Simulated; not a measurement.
# Ba on Zr(0001): change of the work function, part 2 of 4

Aim: the work function of Zr(0001) at several coverages of Ba (fcc site), and the dipole that each adsorbate carries.

Plane-wave DFT, PBE, built-in PAW.

So far, work function, upper face (eV): step 2 (the clean slab) 4.17.

## 3. The covered slab, k-mesh 4×4×1, coverage 0.111 ML

System of this step: Ba/Zr(0001). The cell holds 37 atoms: 36 Zr and 1 Ba. Cell: a = 9.690 Å, b = 9.690 Å, c = 29.243 Å, α = 90.0°, β = 90.0°, γ = 60.0°. Vacuum lies along c.

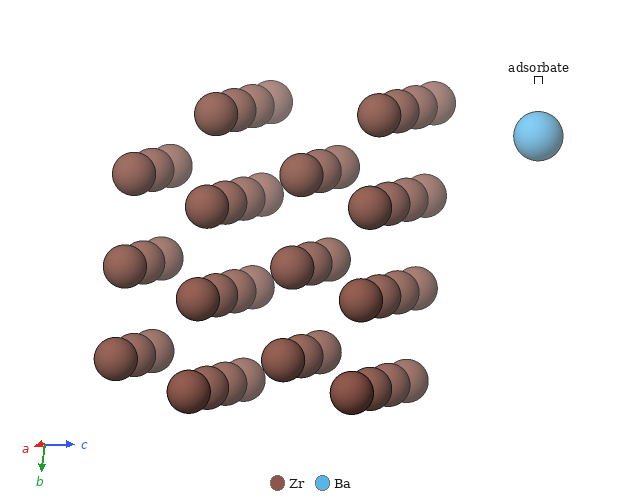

The cell of this step (zirconium brown, barium blue). Some periodic images of atoms are drawn too.

The clean slab as it ended is repeated in the plane and the adsorbate is set on one face; the cell's size fixes the coverage, and the k-mesh shrinks with it to keep the sampling density about even. Adsorbate and upper layers relax, since the dipole depends on the height.

input.yaml reads:

```yaml
crystal:
  lattice:
    - [9.69, 0.0, 0.0]
    - [4.845, 8.3917861626, 0.0]
    - [0.0, 0.0, 29.2425147251]
  atoms:
    - { symbol: Zr, position: [0.2222222222, 0.2222222222, 0.3077710684] }
    - { symbol: Zr, position: [0.0, 0.0, 0.3957489672] }
    - { symbol: Zr, position: [0.2222222222, 0.2222222222, 0.4871318054] }
    - { symbol: Zr, position: [0.0, 0.0, 0.5705601732] }
    - { symbol: Zr, position: [0.2222222222, 0.5555555556, 0.3077710684] }
    - { symbol: Zr, position: [0.0, 0.3333333333, 0.3957489672] }
    - { symbol: Zr, position: [0.2222222222, 0.5555555556, 0.4871318054] }
    - { symbol: Zr, position: [0.0, 0.3333333333, 0.5705601732] }
    - { symbol: Zr, position: [0.2222222222, 0.8888888889, 0.3077710684] }
    - { symbol: Zr, position: [0.0, 0.6666666667, 0.3957489672] }
    - { symbol: Zr, position: [0.2222222222, 0.8888888889, 0.4871318054] }
    - { symbol: Zr, position: [0.0, 0.6666666667, 0.5705601732] }
    - { symbol: Zr, position: [0.5555555556, 0.2222222222, 0.3077710684] }
    - { symbol: Zr, position: [0.3333333333, 0.0, 0.3957489672] }
    - { symbol: Zr, position: [0.5555555556, 0.2222222222, 0.4871318054] }
    - { symbol: Zr, position: [0.3333333333, 0.0, 0.5705601732] }
    - { symbol: Zr, position: [0.5555555556, 0.5555555556, 0.3077710684] }
    - { symbol: Zr, position: [0.3333333333, 0.3333333333, 0.3957489672] }
    - { symbol: Zr, position: [0.5555555556, 0.5555555556, 0.4871318054] }
    - { symbol: Zr, position: [0.3333333333, 0.3333333333, 0.5705601732] }
    - { symbol: Zr, position: [0.5555555556, 0.8888888889, 0.3077710684] }
    - { symbol: Zr, position: [0.3333333333, 0.6666666667, 0.3957489672] }
    - { symbol: Zr, position: [0.5555555556, 0.8888888889, 0.4871318054] }
    - { symbol: Zr, position: [0.3333333333, 0.6666666667, 0.5705601732] }
    - { symbol: Zr, position: [0.8888888889, 0.2222222222, 0.3077710684] }
    - { symbol: Zr, position: [0.6666666667, 0.0, 0.3957489672] }
    - { symbol: Zr, position: [0.8888888889, 0.2222222222, 0.4871318054] }
    - { symbol: Zr, position: [0.6666666667, 0.0, 0.5705601732] }
    - { symbol: Zr, position: [0.8888888889, 0.5555555556, 0.3077710684] }
    - { symbol: Zr, position: [0.6666666667, 0.3333333333, 0.3957489672] }
    - { symbol: Zr, position: [0.8888888889, 0.5555555556, 0.4871318054] }
    - { symbol: Zr, position: [0.6666666667, 0.3333333333, 0.5705601732] }
    - { symbol: Zr, position: [0.8888888889, 0.8888888889, 0.3077710684] }
    - { symbol: Zr, position: [0.6666666667, 0.6666666667, 0.3957489672] }
    - { symbol: Zr, position: [0.8888888889, 0.8888888889, 0.4871318054] }
    - { symbol: Zr, position: [0.6666666667, 0.6666666667, 0.5705601732] }
    - { symbol: Ba, position: [0.1111111111, 0.1111111111, 0.6922289316] }
kpoints:
  mp_grid: { grid: [4, 4, 1] }
hamiltonian:
  xc: pbe
scf:
  occupations: { method: fermi_dirac, width: 0.1 }
  convergence: { dr2_threshold: 1.0e-08 }
efield:
  axis: 3
  dipole_correction: true
  ramp_position: 0.97
  ramp_width: 0.06
relax:
  f_tol: 0.02
  max_steps: 60
  constraints:
    - { sites: [0, 1, 4, 5, 8, 9, 12, 13, 16, 17, 20, 21, 24, 25, 28, 29, 32, 33] }
output:
  write_potential: true
  write_density: true
  volumetric_format: npy
```

Launch:

```
$ dft run input.yaml --threads 4 --pin off --max-ram 16384MiB --backend cpu --events-out ev --progress --plain --runs-dir out
```

Numbers of over 12 decimals in the logs are rounded to 6 here.

The log of the run:

```text
[...]
Crystal: 37 atoms, lattice volume = 2377.896 Å³
Basis set: ecut = 420 eV, 46429 PW (Γ), exchange–correlation on 144×144×400 points (8 copies of the dense FFT grid, shifted against one another)
Bands: 266, of which v1, the nominal top of the filled ones, is band 221 counted from 1 (220 counted from 0)
Symmetry: 6 space group operations
[...]
k-points: 4 of 16 (time reversal used)
[...]
SCF iter   1: F=—  HF=-156552.797283 eV  |F-HF|=—  |Δ(HF+E_count)|=         —  Δρ=4.55e-3  dr2=9.90e0  ethr=1.77e-3  p=1.023 e·Å  D=7.78e-2 V/Å  ΔV_dip=-2.28 eV  dr2_dipole=6.09e0  V_vac-E_F(+/−)=1.87/4.15 eV  ⟨swp⟩=12.8  Hψ=5542  notcnv=0
[...]
SCF iter  10: F=-156552.519135 eV  HF=-156552.519135 eV  |F-HF|=5.59e-9  |Δ(HF+E_count)|=   8.35e-8  Δρ=3.64e-7  dr2=6.00e-9  ethr=2.26e-12  p=0.903 e·Å  D=6.87e-2 V/Å  ΔV_dip=-2.01 eV  dr2_dipole=2.73e-10  V_vac-E_F(+/−)=2.18/4.19 eV  ⟨swp⟩=17.5  Hψ=10585  notcnv=0
SCF 1 converged in 10 iterations: F = -156552.519135 eV  dr2 = 6.00e-9
[...]
relax step   1: F+E_penalty+E_count = -156552.51913458 eV  Δ(F+E_penalty+E_count) = +0.000e0 eV  max|allowed force component| = 1.116e0 eV/Å  Δτ_max = 0.0000 Å  (10 SCF iters, accepted)
[...]
SCF iter   1: F=—  HF=-156552.835915 eV  |F-HF|=—  |Δ(HF+E_count)|=         —  Δρ=2.37e-3  dr2=1.12e0  ethr=1.85e-4  p=0.903 e·Å  D=6.87e-2 V/Å  ΔV_dip=-2.01 eV  dr2_dipole=1.93e-1  V_vac-E_F(+/−)=2.18/4.19 eV  ⟨swp⟩=1.2  Hψ=3494  notcnv=0
[...]
eigensolver tolerance schedule calibrated: the retry pair's looser diagonalisation under-reported the residual by θ = 0.27 (0.22/decade); ethr = c·dr2/N_el runs at the constant in force after the calibration composes with the one it found (an armed cap, an earlier calibration), c = 2.1e-2
[...]
SCF iter   2: F=—  HF=-156552.771226 eV  |F-HF|=—  |Δ(HF+E_count)|=   6.47e-2  Δρ=1.14e-3  dr2=1.73e-1  ethr=5.24e-5  p=0.859 e·Å  D=6.54e-2 V/Å  ΔV_dip=-1.91 eV  dr2_dipole=2.63e-4  V_vac-E_F(+/−)=2.28/4.19 eV  ⟨swp⟩=3.2  Hψ=2048  notcnv=0
[...]
SCF iter  10: F=-156552.756943 eV  HF=-156552.756943 eV  |F-HF|=2.33e-10  |Δ(HF+E_count)|=   6.52e-9  Δρ=1.13e-7  dr2=7.61e-10  ethr=1.00e-12  p=0.867 e·Å  D=6.60e-2 V/Å  ΔV_dip=-1.93 eV  dr2_dipole=9.88e-12  V_vac-E_F(+/−)=2.26/4.19 eV  ⟨swp⟩=10.5  Hψ=6758  notcnv=0
SCF 2 converged in 10 iterations: F = -156552.756943 eV  dr2 = 7.61e-10
relax step   2: F+E_penalty+E_count = -156552.75694324 eV  Δ(F+E_penalty+E_count) = -2.378e-1 eV  max|allowed force component| = 8.978e-1 eV/Å  Δτ_max = 0.1960 Å  (10 SCF iters, accepted)
SCF iter   1: F=—  HF=-156552.938950 eV  |F-HF|=—  |Δ(HF+E_count)|=         —  Δρ=1.70e-3  dr2=1.35e0  ethr=1.22e-3  p=0.867 e·Å  D=6.60e-2 V/Å  ΔV_dip=-1.93 eV  dr2_dipole=4.76e-1  V_vac-E_F(+/−)=2.27/4.20 eV  ⟨swp⟩=4.8  Hψ=2263  notcnv=0
[...]
SCF iter   9: F=-156552.897485 eV  HF=-156552.897485 eV  |F-HF|=2.50e-9  |Δ(HF+E_count)|=   3.15e-8  Δρ=3.24e-7  dr2=8.28e-9  ethr=2.26e-12  p=0.803 e·Å  D=6.11e-2 V/Å  ΔV_dip=-1.79 eV  dr2_dipole=7.62e-10  V_vac-E_F(+/−)=2.40/4.19 eV  ⟨swp⟩=12.8  Hψ=8538  notcnv=0
SCF 3 converged in 9 iterations: F = -156552.897485 eV  dr2 = 8.28e-9
relax step   3: F+E_penalty+E_count = -156552.89748512 eV  Δ(F+E_penalty+E_count) = -1.405e-1 eV  max|allowed force component| = 3.540e-1 eV/Å  Δτ_max = 0.1950 Å  (9 SCF iters, accepted)
[...]
relax step   4: F+E_penalty+E_count = -156552.93869437 eV  Δ(F+E_penalty+E_count) = -4.121e-2 eV  max|allowed force component| = 7.728e-2 eV/Å  Δτ_max = 0.1946 Å  (9 SCF iters, accepted)
[...]
relax step   5: F+E_penalty+E_count = -156552.94156678 eV  Δ(F+E_penalty+E_count) = -2.872e-3 eV  max|allowed force component| = 2.655e-2 eV/Å  Δτ_max = 0.0167 Å  (8 SCF iters, accepted)
[...]
relax step   6: F+E_penalty+E_count = -156552.94129178 eV  Δ(F+E_penalty+E_count) = +2.750e-4 eV  max|allowed force component| = 2.192e-2 eV/Å  Δτ_max = 0.0190 Å  (8 SCF iters, rejected (line search))
SCF iter   1: F=—  HF=-156552.946886 eV  |F-HF|=—  |Δ(HF+E_count)|=         —  Δρ=4.93e-4  dr2=1.14e-1  ethr=1.99e-4  p=0.760 e·Å  D=5.79e-2 V/Å  ΔV_dip=-1.69 eV  dr2_dipole=1.86e-2  V_vac-E_F(+/−)=2.50/4.19 eV  ⟨swp⟩=2.0  Hψ=1477  notcnv=0
[...]
SCF iter   8: F=-156552.942233 eV  HF=-156552.942233 eV  |F-HF|=1.78e-9  |Δ(HF+E_count)|=   1.25e-8  Δρ=1.86e-7  dr2=1.84e-9  ethr=2.26e-12  p=0.760 e·Å  D=5.78e-2 V/Å  ΔV_dip=-1.69 eV  dr2_dipole=2.64e-14  V_vac-E_F(+/−)=2.50/4.19 eV  ⟨swp⟩=10.5  Hψ=7821  notcnv=0
SCF 7 converged in 8 iterations: F = -156552.942233 eV  dr2 = 1.84e-9
[...]
relax step   7: F+E_penalty+E_count = -156552.94223300 eV  Δ(F+E_penalty+E_count) = -6.662e-4 eV  max|allowed force component| = 2.824e-3 eV/Å  Δτ_max = 0.0094 Å  (8 SCF iters, accepted)
NSCF: frozen V_eff on 4 k-points
[...]
WARN: The output density's exchange-correlation potential varies sharply where the density is thin. Do not read a vacuum level from v_tot or v_xc, or from such a field of the output density. On a cell that repeats whose density bears no net charge and no dipole along the vacuum's axis use v_es (v_loc + v_h of the components); under efield.dipole_correction with no amplitude use v_es + v_field, which holds any externa [...]
SCF converged after 8 iterations
Free energy (F): -156552.942233 eV
[...]
Internal energy: -156550.973074 eV  (E = F + TS)
E sigma→0 (E₀):  -156551.957653 eV
Entropy (-TS):   -1.969159 eV (-53.221 meV/atom)
Fermi energy:    3.084328 eV
Dipole field:    D = 0.057818 V/Å  (p = 0.759795 e·Å, saw-weighted, corrected)
Work function:   Φ+ = 2.4997 eV   Φ− = 4.1905 eV
[...]
--- Forces (eV/Å), atoms counted from 1 ---
  atom   1  Zr    -0.01631388    -0.00941882     0.41871738
  atom   2  Zr    -0.01714531    -0.00989885    -0.53751980
  atom   3  Zr    -0.00074704    -0.00043130     0.00030227
  atom   4  Zr     0.00136400     0.00078751    -0.00133334
  atom   5  Zr    -0.00936840     0.00540885     0.46055372
  atom   6  Zr     0.00000000     0.01979770    -0.53751980
  atom   7  Zr    -0.00085506     0.00049367     0.00005053
  atom   8  Zr    -0.00000000    -0.00157501    -0.00133334
  atom   9  Zr    -0.00000000     0.01883764     0.41871738
  atom  10  Zr     0.04503136    -0.02599886    -0.36266800
  atom  11  Zr    -0.00000000     0.00086260     0.00030227
  atom  12  Zr    -0.00066564     0.00038431     0.00207041
  atom  13  Zr     0.00000000    -0.01081770     0.46055372
  atom  14  Zr     0.01714531    -0.00989885    -0.53751980
  atom  15  Zr    -0.00000000    -0.00098734     0.00005053
  atom  16  Zr    -0.00136400     0.00078751    -0.00133334
  atom  17  Zr     0.00936840     0.00540885     0.46055372
  atom  18  Zr     0.04985060     0.02878125    -0.41924557
  atom  19  Zr     0.00085506     0.00049367     0.00005053
  atom  20  Zr    -0.00060609    -0.00034993    -0.00028198
  atom  21  Zr    -0.00706807     0.00408075     0.43973275
  atom  22  Zr     0.00000000    -0.05756251    -0.41924557
  atom  23  Zr    -0.00048592     0.00028055    -0.00131471
  atom  24  Zr    -0.00000000     0.00069986    -0.00028198
  atom  25  Zr     0.01631388    -0.00941882     0.41871738
  atom  26  Zr    -0.00000000     0.05199773    -0.36266800
  atom  27  Zr     0.00074704    -0.00043130     0.00030227
  atom  28  Zr     0.00000000    -0.00076862     0.00207041
  atom  29  Zr    -0.00000000    -0.00816150     0.43973275
  atom  30  Zr    -0.04985060     0.02878125    -0.41924557
  atom  31  Zr    -0.00000000    -0.00056109    -0.00131471
  atom  32  Zr     0.00060609    -0.00034993    -0.00028198
  atom  33  Zr     0.00706807     0.00408075     0.43973275
  atom  34  Zr    -0.04503136    -0.02599886    -0.36266800
  atom  35  Zr     0.00048592     0.00028055    -0.00131471
  atom  36  Zr     0.00066564     0.00038431     0.00207041
  atom  37  Ba     0.00000000    -0.00000000     0.00282364
  max |Σ_I F_I| component: 1.46e-5 eV/Å
--- Band table (eV) ---
  k-point 0: bands = [... 217 lower, 3.1389, 3.1724, 3.1724, 3.1907, 3.2119, 3.2119, 3.2136, 3.2136, ... 41 higher]
  k-point 1: bands = [... 217 lower, 2.9822, 2.9890, 3.0118, 3.0401, 3.0718, 3.1143, 3.2238, 3.2316, ... 41 higher]
  k-point 2: bands = [... 217 lower, 2.9683, 2.9686, 3.0631, 3.0925, 3.1217, 3.1232, 3.1317, 3.1600, ... 41 higher]
  k-point 3: bands = [... 217 lower, 2.9275, 3.0136, 3.0175, 3.0386, 3.0657, 3.0752, 3.1104, 3.1350, ... 41 higher]
--- Relaxed structure (7 steps of the walk, 6 accepted, 0 SCFs on fresh bases) ---
  F+E_penalty+E_count = -156552.94223300 eV   max|allowed force component| = 2.824e-3 eV/Å
  atoms:
    - { symbol: Zr, position: [0.222222, 0.222222, 0.3077710684] }
    - { symbol: Zr, position: [1.1111101403313758e-11, 1.1111101403313757e-11, 0.3957489672] }
    - { symbol: Zr, position: [0.223697, 0.223697, 0.484769] }
    - { symbol: Zr, position: [0.00118893, 0.00118893, 0.567380] }
    - { symbol: Zr, position: [0.222222, 0.555556, 0.3077710684] }
    - { symbol: Zr, position: [1.1111112030448567e-11, 0.333333, 0.3957489672] }
    - { symbol: Zr, position: [0.220685, 0.556324, 0.489183] }
    - { symbol: Zr, position: [0.00118893, 0.330955, 0.567380] }
    - { symbol: Zr, position: [0.222222, 0.888889, 0.3077710684] }
    - { symbol: Zr, position: [-2.2222279572048365e-11, 0.666667, 0.3957489672] }
    - { symbol: Zr, position: [0.223697, 0.885940, 0.484769] }
    - { symbol: Zr, position: [-0.00183474, 0.667584, 0.573467] }
    - { symbol: Zr, position: [0.555556, 0.222222, 0.3077710684] }
    - { symbol: Zr, position: [0.333333, 1.1111101403313757e-11, 0.3957489672] }
    - { symbol: Zr, position: [0.556324, 0.220685, 0.489183] }
    - { symbol: Zr, position: [0.330955, 0.00118893, 0.567380] }
    - { symbol: Zr, position: [0.555556, 0.555556, 0.3077710684] }
    - { symbol: Zr, position: [0.333333, 0.333333, 0.3957489672] }
    - { symbol: Zr, position: [0.556324, 0.556324, 0.489183] }
    - { symbol: Zr, position: [0.329594, 0.329594, 0.572890] }
    - { symbol: Zr, position: [0.555556, 0.888889, 0.3077710684] }
    - { symbol: Zr, position: [0.333333, 0.666667, 0.3957489672] }
    - { symbol: Zr, position: [0.560502, 0.886416, 0.486599] }
    - { symbol: Zr, position: [0.329594, 0.674145, 0.572890] }
    - { symbol: Zr, position: [0.888889, 0.222222, 0.3077710684] }
    - { symbol: Zr, position: [0.666667, -2.222223468803194e-11, 0.3957489672] }
    - { symbol: Zr, position: [0.885940, 0.223697, 0.484769] }
    - { symbol: Zr, position: [0.667584, -0.00183474, 0.573467] }
    - { symbol: Zr, position: [0.888889, 0.555556, 0.3077710684] }
    - { symbol: Zr, position: [0.666667, 0.333333, 0.3957489672] }
    - { symbol: Zr, position: [0.886416, 0.560502, 0.486599] }
    - { symbol: Zr, position: [0.674145, 0.329594, 0.572890] }
    - { symbol: Zr, position: [0.888889, 0.888889, 0.3077710684] }
    - { symbol: Zr, position: [0.666667, 0.666667, 0.3957489672] }
    - { symbol: Zr, position: [0.886416, 0.886416, 0.486599] }
    - { symbol: Zr, position: [0.667584, 0.667584, 0.573467] }
    - { symbol: Ba, position: [0.111111, 0.111111, 0.672760] }
```

Wall time 17 min (4 threads of Arm Neoverse V1, shared host); peak memory 10 GiB.

The steps of the relaxation:

```csv
step,energy less that of the first step (eV),largest force component (eV/Å)
1,0.0000,1.1156
2,-0.2378,0.8978
3,-0.3783,0.3540
4,-0.4196,0.0773
5,-0.4224,0.0266
6,-0.4222,0.0219
7,-0.4231,0.0028
```

Relaxation step 6 was tried and not accepted.

The run keeps the 6 symmetry operations that it works with, so distortions that break them were not tested.

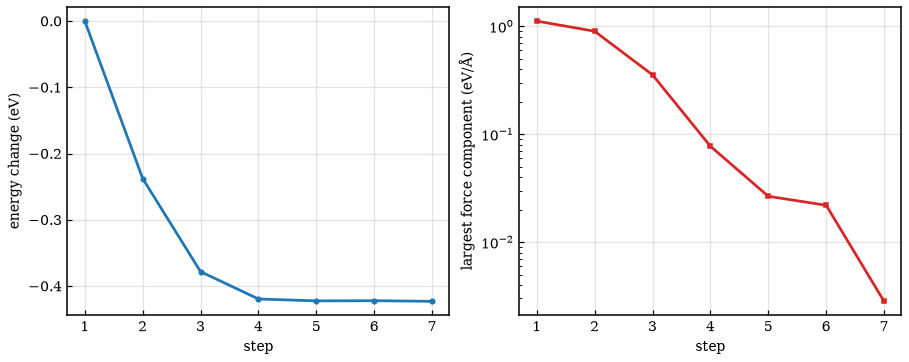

Energy and largest force along the relaxation.

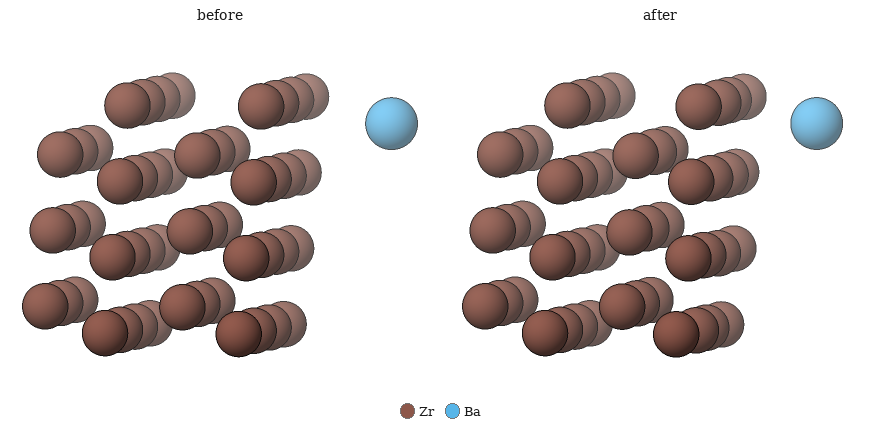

The structure before and after the relaxation, drawn at the same scale.

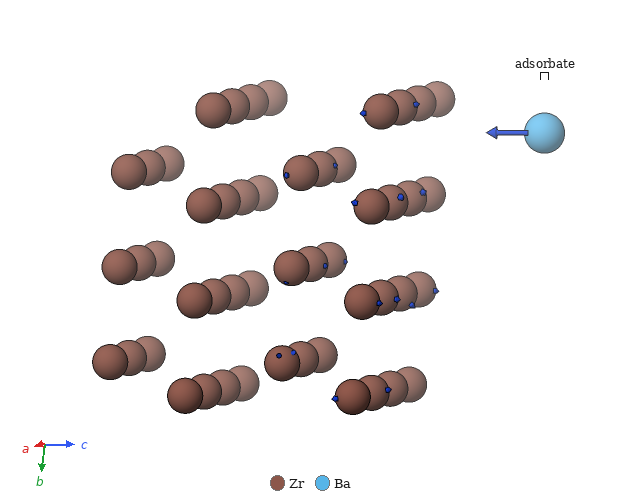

Displacements in the relaxation, exaggerated; the longest in the cell stands for 0.57 Å. Some periodic images of atoms are drawn too.

The atoms that moved most (Å):

```csv
atom,dx,dy,dz,length
Ba37,0.000,0.000,-0.569,0.569
Zr8,0.000,-0.020,-0.093,0.095
Zr16,-0.017,0.010,-0.093,0.095
Zr4,0.017,0.010,-0.093,0.095
Zr20,-0.054,-0.031,0.068,0.093
Zr24,0.000,0.063,0.068,0.093
Zr32,0.054,-0.031,0.068,0.093
Zr12,-0.013,0.008,0.085,0.086
```

The relaxed structure:

```
Zr Ba
1.0
     9.69000    0.00000    0.00000
     4.84500    8.39179    0.00000
     0.00000    0.00000   29.24251
Zr Ba
36 1
Direct
  0.22222 0.22222 0.30777
  0.00000 0.00000 0.39575
  0.22370 0.22370 0.48477
  0.00119 0.00119 0.56738
  0.22222 0.55556 0.30777
  0.00000 0.33333 0.39575
  0.22068 0.55632 0.48918
  0.00119 0.33096 0.56738
  0.22222 0.88889 0.30777
  0.00000 0.66667 0.39575
  0.22370 0.88594 0.48477
  0.99817 0.66758 0.57347
  0.55556 0.22222 0.30777
  0.33333 0.00000 0.39575
  0.55632 0.22068 0.48918
  0.33096 0.00119 0.56738
  0.55556 0.55556 0.30777
  0.33333 0.33333 0.39575
  0.55632 0.55632 0.48918
  0.32959 0.32959 0.57289
  0.55556 0.88889 0.30777
  0.33333 0.66667 0.39575
  0.56050 0.88642 0.48660
  0.32959 0.67415 0.57289
  0.88889 0.22222 0.30777
  0.66667 0.00000 0.39575
  0.88594 0.22370 0.48477
  0.66758 0.99817 0.57347
  0.88889 0.55556 0.30777
  0.66667 0.33333 0.39575
  0.88642 0.56050 0.48660
  0.67415 0.32959 0.57289
  0.88889 0.88889 0.30777
  0.66667 0.66667 0.39575
  0.88642 0.88642 0.48660
  0.66758 0.66758 0.57347
  0.11111 0.11111 0.67276
```

This step gave:

```yaml
energy_at_zero_smearing: -156551.9577 eV
work_function_upper_face: 2.500 eV
work_function_lower_face: 4.190 eV
dipole_along_the_normal: 0.7598 e·Å
step_between_the_vacuum_levels: -1.691 eV
```

Running mean over 2.573 Å of the planar mean; the ramp of the sawtooth is left out. The electron's electrostatic potential energy less the Fermi level by z:

```csv
z (Å),electron's electrostatic potential energy less the Fermi level (eV)
5.0,4.16
7.5,-0.998
10.0,-8.32
12.5,-7.83
15.0,-8.88
17.5,-6.50
20.0,1.53
22.5,2.45
25.0,2.50
```

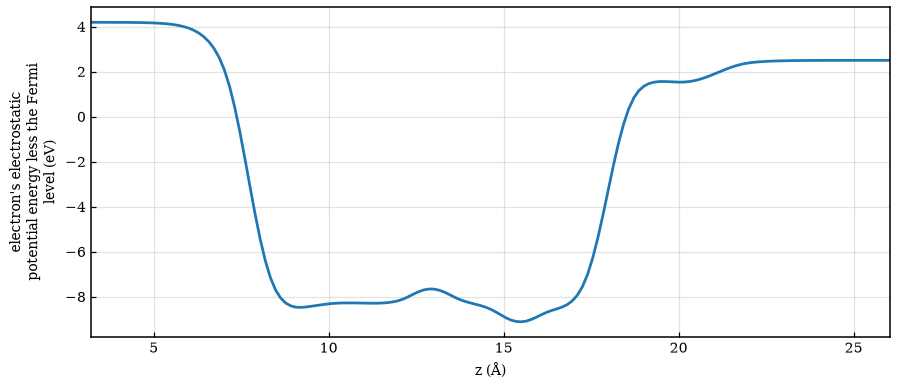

Electron's electrostatic potential energy less the Fermi level, plotted against z.

The relaxation took 7 steps and lowered the energy by 0.42 eV; the largest force on the free atoms ends at 0.0028 eV/Å.

The covered face has 2.50 eV, -1.67 eV against the clean one; the bare back face has moved by +0.01 eV, a measure of how thin the slab is.

(Part 2 of 4 ends here.)

[Logs are printed without paths, hosts, clocks, repeated set-up lines and the standing remarks that a program may print on its own settings, such as how far it seeks lower states.]

[Hosts, paths, dates, database ids (printed as entryN), source tags and the programs' standing remarks are cut or masked in the printed files.]

[Maps of the electrostatic potential energy from the program leave out the sawtooth potential of an applied field or a dipole correction, so their vacuum need not be flat; planar profiles and work functions include it.]
